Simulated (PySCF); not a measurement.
# C7H11Cl: runs on many settings, part 3 of 3

PySCF 2.14.0. Atoms count from 0.

**5. Shielding tensors: revPBE/def2-SVPD in chloroform**

Job settings and geometry (Å):

```
{"job": {"kind": "nmr", "xc": "revPBE", "basis": "def2-SVPD", "solvent": "chloroform", "pop": false, "scf": {"guess": "atom"}, "grid": 1}, "charge": 0, "multiplicity": 1}
Cl    -2.884230     1.256982     1.625379
C     -1.330821     0.629683     1.089196
C     -0.814698     1.032267    -0.255560
C      0.654903     1.327491    -0.460155
C      1.547430     0.179439     0.006211
C      1.047001    -1.140645    -0.570296
C     -0.297264    -1.521772     0.049218
C     -1.292533    -0.378132    -0.020845
H     -0.648459     0.531987     1.921355
H     -1.470421     1.669679    -0.836899
H      0.822914     1.492904    -1.527452
H      0.921948     2.249584     0.062648
H      1.552363     0.121389     1.096185
H      2.572213     0.366532    -0.319703
H      0.936246    -1.039528    -1.652031
H      1.770445    -1.935067    -0.378823
H     -0.140834    -1.810621     1.092062
H     -0.705597    -2.388380    -0.472851
H     -2.250409    -0.634545    -0.455100
```

With the program's defaults for keys left out, this is: GIAO revPBE/def2-SVPD NMR shielding, non-relativistic, IEF-PCM chloroform.

Log:

```text
final grid: 69768 points
cycle   1  E = -732.4542703526  dE =  2.377e+00  |g| = 1.476e+00  |ddm| = 1.110e+01
cycle   2  E = -730.8159569667  dE =  1.638e+00  |g| = 2.838e+00  |ddm| = 9.858e+00
cycle   3  E = -733.0488635378  dE = -2.233e+00  |g| = 2.304e-01  |ddm| = 8.151e+00
cycle   4  E = -733.0570490206  dE = -8.185e-03  |g| = 1.424e-01  |ddm| = 1.403e+00
cycle   5  E = -733.0617742662  dE = -4.725e-03  |g| = 4.513e-02  |ddm| = 3.953e-01
cycle   6  E = -733.0622796107  dE = -5.053e-04  |g| = 5.872e-03  |ddm| = 1.299e-01
cycle   7  E = -733.0622873529  dE = -7.742e-06  |g| = 2.693e-03  |ddm| = 3.471e-02
cycle   8  E = -733.0622892305  dE = -1.878e-06  |g| = 6.371e-04  |ddm| = 1.068e-02
cycle   9  E = -733.0622893248  dE = -9.425e-08  |g| = 2.195e-04  |ddm| = 1.798e-03
cycle  10  E = -733.0622893361  dE = -1.131e-08  |g| = 5.318e-05  |ddm| = 5.546e-04
cycle  11  E = -733.0622893367  dE = -6.428e-10  |g| = 1.768e-05  |ddm| = 2.156e-04
converged SCF energy = -733.0622893367

GIAO shielding tensors (ppm)
atom      isotropic    diamagn.    paramagn.     s11        s22        s33       span
  0 Cl     841.781    1141.815    -300.035    671.722    752.942   1100.679    428.957
  1 C      147.256     236.535     -89.279    113.609    128.341    199.816     86.207
  2 C      164.740     214.152     -49.412    128.833    165.318    200.069     71.236
  3 C      166.124     268.810    -102.686    160.348    167.708    170.315      9.967
  4 C      166.958     248.457     -81.500    161.470    166.955    172.448     10.978
  5 C      165.725     253.841     -88.116    160.196    165.124    171.854     11.658
  6 C      165.095     258.714     -93.619    155.732    166.135    173.418     17.686
  7 C      166.106     208.178     -42.072    129.244    165.736    203.338     74.094
  8 H       29.028      29.887      -0.859     20.819     30.498     35.768     14.949
  9 H       30.462      38.030      -7.569     23.756     29.649     37.980     14.224
 10 H       30.124      22.902       7.223     25.306     28.125     36.942     11.635
 11 H       29.735      26.811       2.924     25.150     28.182     35.872     10.723
 12 H       31.059      31.877      -0.818     27.496     29.512     36.171      8.675
 13 H       30.261      30.035       0.227     25.198     28.045     37.541     12.344
 14 H       30.887      29.793       1.094     27.117     28.523     37.021      9.905
 15 H       30.448      27.748       2.700     25.683     28.173     37.488     11.804
 16 H       30.448      30.015       0.432     25.130     29.973     36.241     11.110
 17 H       29.565      26.047       3.518     24.567     28.225     35.903     11.335
 18 H       30.350      40.777     -10.427     23.444     29.703     37.904     14.461
```

It took 21 s on 1 thread of AMD EPYC 7R13, shared host; peak memory 0.92 GiB.

In short: σ C1 147.3, C2 165.4, C3 165.6, C4 166.3, H8 29.03, H10 29.84 ppm (means over like atoms).

**6. NMR shieldings: OLYP/IGLO-II**

Settings changed since step 5:

```diff
@@ -1,2 +1,2 @@
-{"job": {"kind": "nmr", "xc": "revPBE", "basis": "def2-SVPD", "solvent": "chloroform", "pop": false, "scf": {"guess": "atom"}, "grid": 1}, "charge": 0, "multiplicity": 1}
+{"job": {"kind": "nmr", "xc": "OLYP", "basis": "IGLO-II", "pop": true}, "charge": 0, "multiplicity": 1}
 Cl    -2.884230     1.256982     1.625379
```

With the program's defaults for keys left out, this is: GIAO OLYP/IGLO-II NMR shielding, non-relativistic, gas phase.

Log:

```text
coarse grid: 16048 points
cycle   1  E = -733.3917619148  dE =  7.834e-01  |g| = 5.773e-01  |ddm| = 3.487e+00
cycle   2  E = -733.2555820153  dE =  1.362e-01  |g| = 9.177e-01  |ddm| = 1.568e+00
cycle   3  E = -733.4791902266  dE = -2.236e-01  |g| = 1.249e-01  |ddm| = 1.103e+00
cycle   4  E = -733.4824865575  dE = -3.296e-03  |g| = 5.118e-02  |ddm| = 2.422e-01
cycle   5  E = -733.4829777696  dE = -4.912e-04  |g| = 1.710e-02  |ddm| = 6.926e-02
cycle   6  E = -733.4830430711  dE = -6.530e-05  |g| = 5.063e-03  |ddm| = 2.044e-02
cycle   7  E = -733.4830487060  dE = -5.635e-06  |g| = 1.390e-03  |ddm| = 5.695e-03
final grid: 149296 points
cycle   8  E = -733.4688282447  dE = -2.992e-04  |g| = 1.905e-02  |ddm| = 7.361e-02
cycle   9  E = -733.4688045255  dE =  2.372e-05  |g| = 1.850e-02  |ddm| = 3.147e-02
cycle  10  E = -733.4688686235  dE = -6.410e-05  |g| = 4.796e-03  |ddm| = 2.079e-02
cycle  11  E = -733.4688739699  dE = -5.346e-06  |g| = 9.880e-04  |ddm| = 5.565e-03
cycle  12  E = -733.4688742172  dE = -2.473e-07  |g| = 2.371e-04  |ddm| = 1.486e-03
cycle  13  E = -733.4688742298  dE = -1.260e-08  |g| = 7.594e-05  |ddm| = 2.853e-04
cycle  14  E = -733.4688742312  dE = -1.405e-09  |g| = 1.906e-05  |ddm| = 1.048e-04
cycle  15  E = -733.4688742313  dE = -7.935e-11  |g| = 6.841e-06  |ddm| = 2.249e-05
converged SCF energy = -733.4688742313

GIAO shielding tensors (ppm)
atom      isotropic    diamagn.    paramagn.     s11        s22        s33       span
  0 Cl     790.712    1146.606    -355.894    591.268    688.483   1092.385    501.117
  1 C      140.398     248.262    -107.864    105.858    122.374    192.962     87.104
  2 C      157.881     246.194     -88.313    119.800    157.480    196.362     76.563
  3 C      158.385     237.034     -78.649    152.390    160.051    162.713     10.324
  4 C      159.752     241.374     -81.623    155.144    158.502    165.608     10.464
  5 C      158.316     239.541     -81.225    153.112    157.902    163.934     10.823
  6 C      156.381     238.110     -81.730    145.808    156.904    166.430     20.622
  7 C      159.033     247.166     -88.132    120.299    157.092    199.709     79.410
  8 H       29.405      31.548      -2.143     21.083     30.721     36.411     15.328
  9 H       30.816      30.522       0.294     24.090     30.005     38.354     14.264
 10 H       30.321      29.662       0.659     25.585     28.378     37.000     11.414
 11 H       29.914      28.622       1.292     25.226     28.459     36.058     10.832
 12 H       31.225      31.179       0.046     27.745     29.706     36.225      8.480
 13 H       30.548      29.516       1.032     25.447     28.431     37.767     12.320
 14 H       31.004      30.125       0.879     27.189     28.822     37.001      9.812
 15 H       30.670      29.160       1.510     25.859     28.450     37.701     11.843
 16 H       30.555      29.713       0.842     25.227     30.143     36.294     11.067
 17 H       29.818      29.188       0.630     24.826     28.589     36.041     11.215
 18 H       30.741      30.799      -0.058     23.881     30.078     38.263     14.382
```

Run time: 60 s. Hardware: 1 thread of AMD EPYC 7R13, shared host; peak memory 0.87 GiB.

In short: δ C1 45.7, C3 28.7, C2 27.6, C4 27.0, H8 2.74, H10 2.07 ppm (means over like atoms).

**7. Comparing the runs: NMR shifts**

Isotropic shieldings (ppm) of some atoms, chosen among heavy atoms and hydrogens apart, means over like atoms, with basis size and wall time:

```
                           run     C1     C3     C2     C4     H8     H9  Cl0  functions  time
                 PBE0/pcSseg-1  143.0  160.5  161.6  162.0  29.35  30.51  818        198  31 s
revPBE/def2-SVPD in chloroform  147.3  165.6  165.4  166.3  29.03  30.41  842        255  21 s
                  OLYP/IGLO-II  140.4  157.4  158.5  159.0  29.40  30.78  791        255  60 s
```

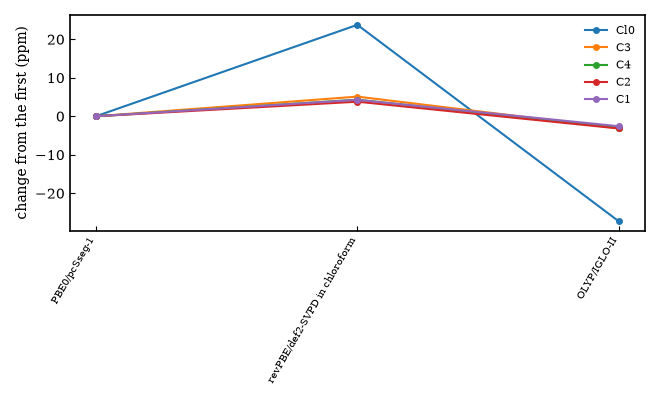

How five of the tabulated atoms move from run to run.

**8. Results**

This closing draws on all 3 parts.

| quantity | value |
| --- | --- |
| ¹³C shifts against TMS (PBE0/pcSseg-1, means over atoms taken as alike) | 43.9, 26.4, 25.3, 24.9 ppm |
| ¹H shifts against TMS (PBE0/pcSseg-1, means over atoms taken as alike) | 2.36, 1.95, 1.74, 1.22, 1.21, 0.98 ppm |
| ³⁵Cl shifts against HCl (PBE0/pcSseg-1) | 132 ppm |
| lowest singlet (PBE0/def2-SVPD) | 6.53 eV (190 nm), f = 0.002 |
| brightest single state of those computed | state 5, 7.64 eV, f = 0.015 |
| lowest triplet | 5.98 eV |
| largest coupling of the table (OPBE/cc-pVDZ) | ¹J(C,H) C1–H8, 170.7 Hz |
| range of the shielding of Cl0 | 791 to 842 ppm |

Single values in the summary come from the first sound run of each kind (PBE0/pcSseg-1; PBE0/def2-SVPD; OPBE/cc-pVDZ), which need not be the best level. H8 (hydrogen on a three-membered-ring carbon bearing a halogen) lies farthest downfield among hydrogen, at 2.36 ppm; its carbon carries Cl, an electronegative neighbour. At PBE0/pcSseg-1: The widest tensor belongs to Cl0: span 469 ppm, with a paramagnetic part of -328 ppm. The first singlet state (HOMO→LUMO 0.83) lies at 6.53 eV and is weak; of the 6 states computed, the strongest absorption comes from state 5 at 7.64 eV. The lowest triplet lies 0.56 eV below the lowest singlet (triplets in Tamm-Dancoff, singlets in full TDDFT). At PBE0/def2-SVPD, states above −ε(HOMO) (7.45 eV) lie where TDDFT describes them poorly and they hang on the basis; the brightest is among them. In the run at OPBE/cc-pVDZ, the largest coupling of the table is C1–H8, 170.7 Hz, of which the Fermi-contact term gives 170.0 Hz. Couplings across rotatable bonds belong to this one conformer; where others are populated, the observed values are averages. In ppm, Cl0 moves most: its shielding spreads over 51 ppm, from 791 (OLYP/IGLO-II) to 842 (revPBE/def2-SVPD in chloroform). Couplings from bases without tight functions are rough.
